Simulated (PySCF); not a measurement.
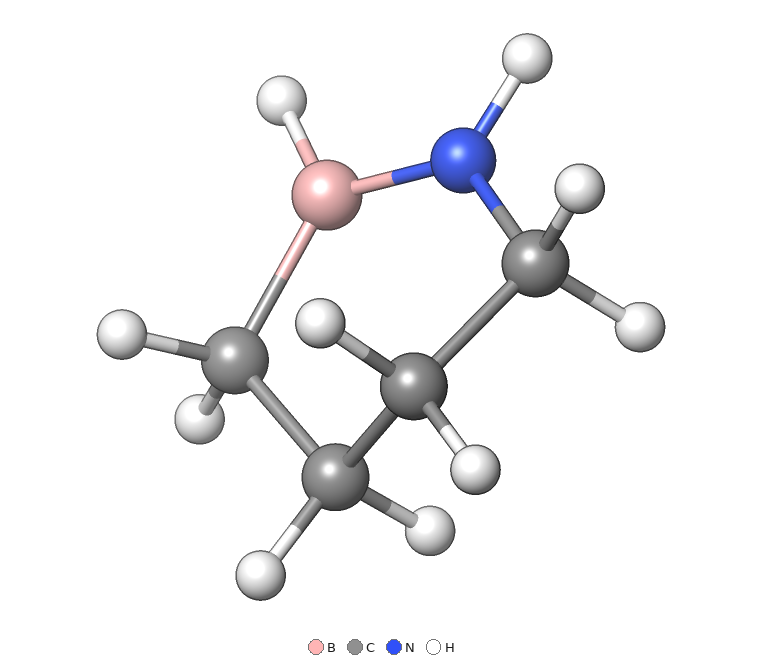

The picture shows a molecular structure as a ball-and-stick model. Every bond is drawn as one stick, whatever its order.

The geometry was computed by an optimisation with GFN2-xTB. No frequency run is at hand to confirm it as a minimum.

Question: Which formula does it have?

Answer: C₄H₁₀BN, 16 atoms: 4 carbon, 10 hydrogen, 1 boron and 1 nitrogen.

Question: Count the bonded pairs by element.

Answer: 8 C–H, 3 C–C, 1 C–B, 1 C–N, 1 B–N, 1 B–H, 1 N–H.

Question: Give a SMILES string for it.

Answer: B1CCCCN1

Question: Name functional groups in it.

Answer: Among them: B–H bond.

More results for the same structure follow; atom numbers are the same in all pictures, views and colours differ.

**Geometry**

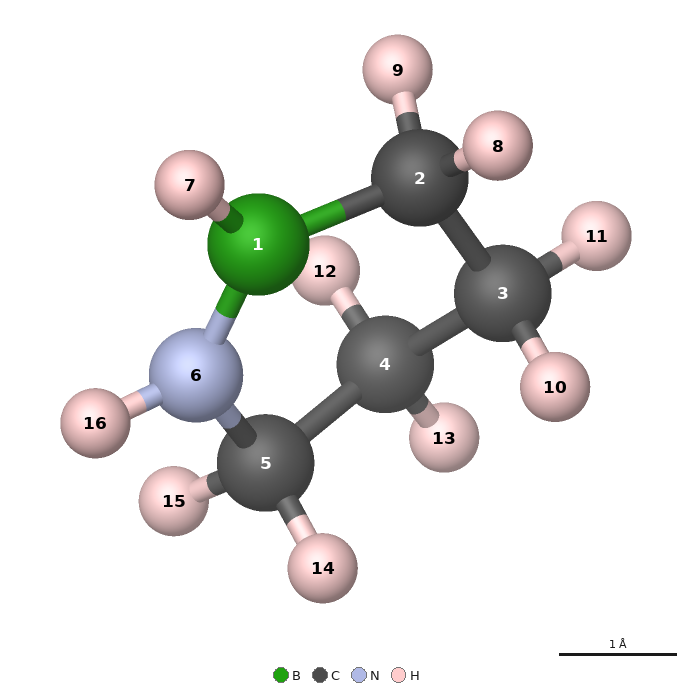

Numbered structure. No frequency run is at hand to confirm it as a minimum.

Give the bond lengths.

| bond | length (Å) | order |
| --- | --- | --- |
| B1–C2 | 1.590 | single |
| B1–N6 | 1.379 | single |
| B1–H7 | 1.174 | single |
| C2–C3 | 1.530 | single |
| C2–H8 | 1.092 | single |
| C2–H9 | 1.095 | single |
| C3–C4 | 1.526 | single |
| C3–H10 | 1.093 | single |
| C3–H11 | 1.093 | single |
| C4–C5 | 1.526 | single |
| C4–H12 | 1.092 | single |
| C4–H13 | 1.092 | single |
| C5–N6 | 1.451 | single |
| C5–H14 | 1.100 | single |
| C5–H15 | 1.097 | single |
| N6–H16 | 1.009 | single |

**Spin–spin coupling**

No frequency run is at hand to confirm it as a minimum. Level of theory: B3LYP/pcJ-1 indirect spin-spin coupling, non-relativistic, gas phase (PySCF 2.14.0). Isotopes: 11B, 13C, 1H, 15N.

Give the spin–spin coupling constants of these pairs, with the number of bonds between them: B1/C2, B1/H14, B1/H15, N6/H12.

| pair | bonds apart | J (Hz) |
| --- | --- | --- |
| B1, C2 | 1 | 53.0 |
| B1, H14 | 3 | 1.4 |
| B1, H15 | 3 | 3.4 |
| N6, H12 | 3 | −0.7 |

**Electronic properties**

No frequency run is at hand to confirm it as a minimum. Level of theory: B3LYP/pcJ-1, gas phase (PySCF 2.14.0).

Question: Estimate the HOMO–LUMO gap.

Answer: 7.90 eV.

Question: What is the HOMO energy (Kohn–Sham orbital)?

Answer: −7.32 eV.

Question: Give the dipole moment at this level.

Answer: 1.72 D.

**Quadrupole coupling**

No frequency run is at hand to confirm it as a minimum. Electric field gradients from the ground-state density, B3LYP/pcJ-1 (PySCF 2.14.0), non-relativistic apart from any core potentials.

Give the largest field-gradient component, the quadrupole coupling constant and the asymmetry for 11B at B1 (Q = 40.59 mb), 14N at N6 (Q = 20.44 mb), 2H at H7 (Q = 2.86 mb), 2H at H8 (Q = 2.86 mb), 2H at H9 (Q = 2.86 mb), 2H at H10 (Q = 2.86 mb).

```tsv
atom	V_zz (a.u.)	e²qQ/h (MHz)	η
B1	0.402	3.83	0.16
N6	−0.617	−2.96	0.88
H7	0.232	0.156	0.02
H8	0.301	0.202	0.04
H9	0.297	0.200	0.04
H10	0.293	0.197	0.02
```

The geometry is semi-empirical. Around B such bond lengths and angles can be off by a tenth of an ångström or more and by several degrees, and values that hang on the shape move with them.

Time and hardware: the B3LYP/pcJ-1 indirect spin-spin coupling run behind this (16 atoms in its input) needed 45 s (wall time) on one thread (processor not recorded).
